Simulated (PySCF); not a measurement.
C₅H₇FOSi

The calculation's input:

```
{"job": {"kind": "uv", "xc": "B3LYP", "basis": "def2-SVPD", "nstates": 8, "ntriplets": 3}, "charge": 0, "multiplicity": 1}
C      2.841275    -1.122463     0.114104
C      1.943937    -0.274960    -0.375946
C      0.761010     0.140509     0.407563
O      0.603448    -0.204335     1.565533
Si    -0.571188     1.238117    -0.440255
F     -0.163279     1.363604    -2.007230
C     -2.236496     0.380013    -0.342569
C     -2.621723    -0.388012     0.667749
H      3.705236    -1.443172    -0.443190
H      2.718691    -1.520124     1.109486
H      2.029126     0.138309    -1.369899
H     -0.528883     2.604934     0.058164
H     -2.919698     0.535619    -1.170770
H     -3.589706    -0.864528     0.694595
H     -1.976165    -0.575520     1.510753
```

Run with:

```sh
OMP_NUM_THREADS=1 python probes_run.py task.json out
```

Geometry: GFN2-xTB.

Theory: PySCF 2.14.0, B3LYP/def2-SVPD, SCF density, gas phase.

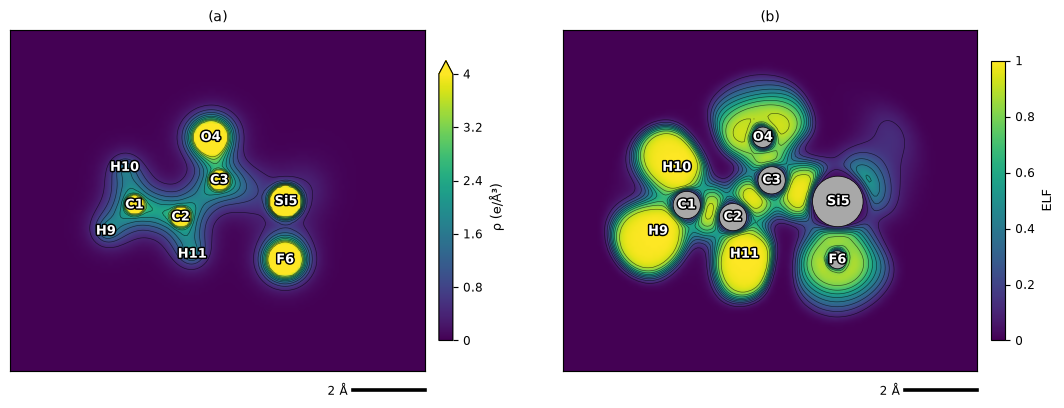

Figure 1. (a) total electron density; (b) electron localisation function on the plane of atoms C2, C3 and Si5. Grey discs cover the atomic cores in the ELF map.

Question: Read the bonding off the picture.

Answer: The plane passes through C, O, Si, F and H nuclei. C–O (1.22 Å): ρ at the midpoint is about 3.3 e/Å³; the ELF peaks at about 0.90 between the atoms; a short, multiple covalent bond. C–C (1.33 Å): ρ at the midpoint is about 2.3 e/Å³; the ELF peaks at about 0.95 between the atoms (a short, multiple covalent bond). Si–F (1.62 Å): ρ at the midpoint is about 1 e/Å³; the ELF peaks at about 0.85 in the valence shell of F, 0.6 Å from its nucleus, and is about 0.50 at the midpoint. C–H (1.08 Å): ρ at the midpoint is about 2 e/Å³; the ELF climbs to about 1 towards the hydrogen, as it does in any bond to H; an ordinary covalent bond to hydrogen. C–C (1.48 Å): the density is about 1.8 e/Å³ at the midpoint; the ELF peaks at about 0.95 between the atoms: a covalent bond. The ELF also peaks beside F6 and O4, away from the bonds: lone-pair regions.

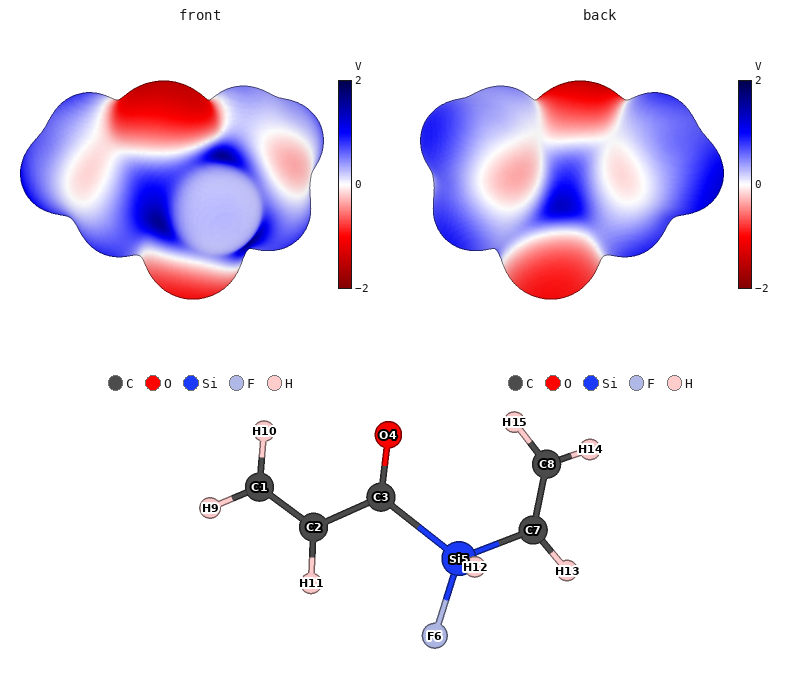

Figure 2. The molecular electrostatic potential painted on the density surface at 0.002 e/bohr³, seen from the front and from behind; the colour scale runs from red (negative) to blue (positive). The bare structure is drawn below in the same view.

Question: Describe the electrostatic potential map.

Answer: The most negative region (about −1.4 V) lies over O4, the most positive (about +1.5 V) over Si5. O4 is a likely acceptor of a hydrogen bond.

Question: What dipole moment does the calculation give?

Answer: Its dipole moment is 0.80 D.

Cost: the TDDFT B3LYP/def2-SVPD run behind this (15 atoms in its input) took 92 s of wall time on one thread of Arm Neoverse N1, with a peak memory of 0.85 GiB. The host was shared with other jobs.
